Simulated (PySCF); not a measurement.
## C4H10FO (charge +1): NMR shielding calculation

The run: NMR shielding calculation of C4H10FO, charge +1, SMILES C[O+](C)CCF. Method and program: GIAO PBE/pcSseg-1 NMR shielding, non-relativistic, gas phase (PySCF 2.14.0).

The geometry comes from this level: GFN2-xTB. Figures and captions count atoms from 1; the log counts them from 0 in places.

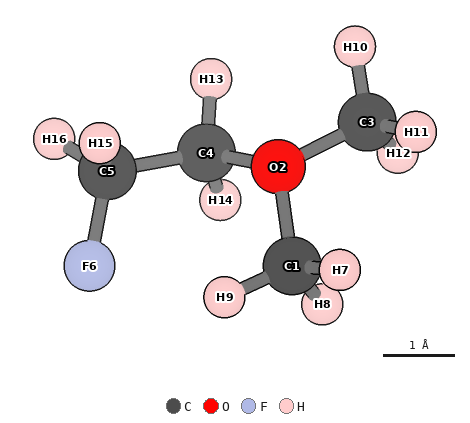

**Figure 1.** The structure (ball-and-stick view, seen at a tilt; atoms are numbered from 1 in the order of the input).

**The input**
```
{"job": {"kind": "nmr", "xc": "PBE", "basis": "pcSseg-1", "pop": false}, "charge": 1, "multiplicity": 1}
C     -0.631722    -0.523380    -1.256840
O     -0.352042     0.431251    -0.203139
C     -1.578104     0.933031     0.373681
C      0.551832    -0.111727     0.812674
C      1.975323    -0.206212     0.275192
F      2.113274    -1.324028    -0.496519
H     -1.205970    -0.012203    -2.028109
H     -1.195633    -1.377795    -0.877285
H      0.307006    -0.867927    -1.687515
H     -1.329875     1.715569     1.089942
H     -2.174105     1.368902    -0.427815
H     -2.145157     0.139969     0.865147
H      0.539734     0.581142     1.655213
H      0.202963    -1.098727     1.136262
H      2.231966     0.657498    -0.347227
H      2.682911    -0.296418     1.104926
```

The first line tells a small driver script what to run in PySCF; the rest is the geometry in Å.

Launched with:
```bash
OMP_NUM_THREADS=1 python <driver script> task.json out
```

**What the program printed**
```
coarse grid: 12720 points
cycle   1  E = -332.6394515076  dE =  6.954e-01  |g| = 5.040e-01  |ddm| = 3.216e+00
cycle   2  E = -332.5790315695  dE =  6.042e-02  |g| = 8.227e-01  |ddm| = 1.009e+00
cycle   3  E = -332.6801373139  dE = -1.011e-01  |g| = 1.313e-01  |ddm| = 6.718e-01
cycle   4  E = -332.6830083027  dE = -2.871e-03  |g| = 2.522e-02  |ddm| = 9.099e-02
cycle   5  E = -332.6831467504  dE = -1.384e-04  |g| = 8.190e-03  |ddm| = 2.396e-02
cycle   6  E = -332.6831616892  dE = -1.494e-05  |g| = 1.688e-03  |ddm| = 6.707e-03
cycle   7  E = -332.6831621439  dE = -4.547e-07  |g| = 7.847e-04  |ddm| = 1.342e-03
final grid: 121368 points
cycle   8  E = -332.7568721424  dE = -9.290e-06  |g| = 2.456e-02  |ddm| = 3.338e-02
cycle   9  E = -332.7565922829  dE =  2.799e-04  |g| = 4.727e-02  |ddm| = 3.418e-02
cycle  10  E = -332.7569807844  dE = -3.885e-04  |g| = 4.631e-03  |ddm| = 2.265e-02
cycle  11  E = -332.7569855630  dE = -4.779e-06  |g| = 3.966e-04  |ddm| = 3.546e-03
cycle  12  E = -332.7569855848  dE = -2.177e-08  |g| = 2.299e-04  |ddm| = 4.259e-04
cycle  13  E = -332.7569855926  dE = -7.747e-09  |g| = 3.608e-05  |ddm| = 1.484e-04
cycle  14  E = -332.7569855928  dE = -2.198e-10  |g| = 1.208e-05  |ddm| = 3.347e-05
```

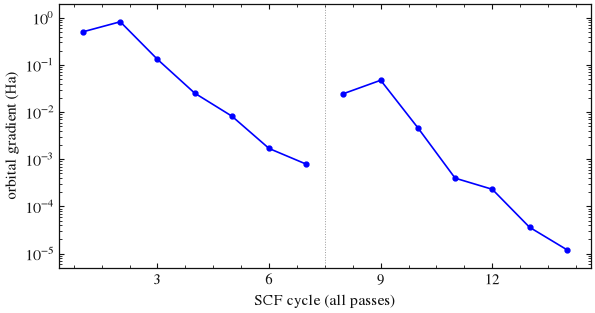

**Figure 2.** Convergence of the self-consistent field: orbital gradient against the SCF cycle. The dotted line marks the change from a coarse to the final integration grid. The first 7 cycles use a coarse grid, the final grid takes over at cycle 8, and the field converges after 14 cycles in all.

```
converged SCF energy = -332.7569855928

GIAO shielding tensors (ppm)
atom      isotropic    diamagn.    paramagn.     s11        s22        s33       span
  0 C      102.165     250.922    -148.757     58.891     66.508    181.096    122.205
  1 O      279.615     398.506    -118.892    232.466    280.869    325.509     93.043
  2 C      101.618     248.467    -146.849     52.545     69.118    183.191    130.646
  3 C       83.648     253.260    -169.612     41.220     64.050    145.674    104.454
  4 C       94.612     242.398    -147.785     65.749     77.111    140.977     75.228
  5 F      392.382     472.736     -80.354    336.484    382.857    457.805    121.321
  6 H       27.104      29.474      -2.370     23.830     24.422     33.061      9.230
  7 H       27.438      30.570      -3.132     23.918     25.589     32.807      8.889
  8 H       26.182      30.169      -3.988     21.294     26.495     30.755      9.461
  9 H       27.076      29.018      -1.942     23.661     24.218     33.350      9.688
 10 H       27.057      28.495      -1.438     23.818     24.145     33.209      9.390
 11 H       27.214      29.406      -2.192     23.884     24.890     32.869      8.984
 12 H       27.042      31.521      -4.479     22.859     26.866     31.401      8.542
 13 H       26.767      31.657      -4.891     22.707     26.323     31.270      8.563
 14 H       25.876      28.518      -2.642     22.018     26.062     29.547      7.529
 15 H       25.943      26.209      -0.266     21.370     25.922     30.537      9.167
```

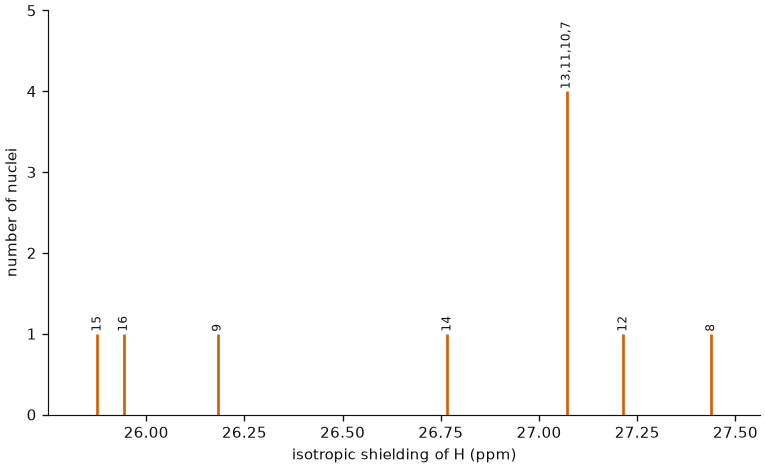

**Figure 3.** Isotropic shieldings of the hydrogen nuclei in this fixed geometry, labelled by atom number; shielding grows to the right, so chemical shift grows to the left. The least shielded is H15 (25.9 ppm), the most shielded H8 (27.4 ppm).

**Summary**

| quantity | value |
| --- | --- |
| outcome | converged |
| total energy | −332.756986 hartree |
| HOMO | −12.51 eV |
| LUMO | −5.51 eV |
| isotropic shielding, C | 83.6 to 102.2 ppm |
| isotropic shielding, O | 279.6 ppm |
| isotropic shielding, F | 392.4 ppm |
| isotropic shielding, H | 25.9 to 27.4 ppm |
| hardware | 1 CPU thread, shared host |
| wall time | 24 s |
| peak memory | 0.65 GiB |

Settings chosen away from the usual ones: PBE/pcSseg-1.

Hardware: one thread of Arm Neoverse V1. The machine was shared with other jobs.
